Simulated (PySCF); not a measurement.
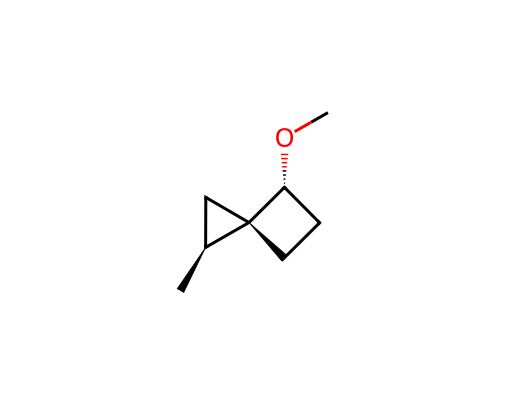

The computed structure is the end point of a GFN2-xTB optimisation. No frequency run is at hand to confirm it as a minimum. Method: PBE0/pcSseg-1, gas phase (PySCF 2.14.0).

Predict the main results.

The species is C₈H₁₄O (`CO[C@@H]1CC[C@@]12C[C@@H]2C`).
- dipole moment: 1.05 D
- HOMO energy (Kohn–Sham orbital): −7.02 eV
- LUMO energy (Kohn–Sham orbital): 1.52 eV
- HOMO–LUMO gap: 8.54 eV

Cost: the PBE0/pcSseg-1 NMR shielding run behind this (23 atoms in its input) took 44 s of wall time on one thread (processor not recorded).
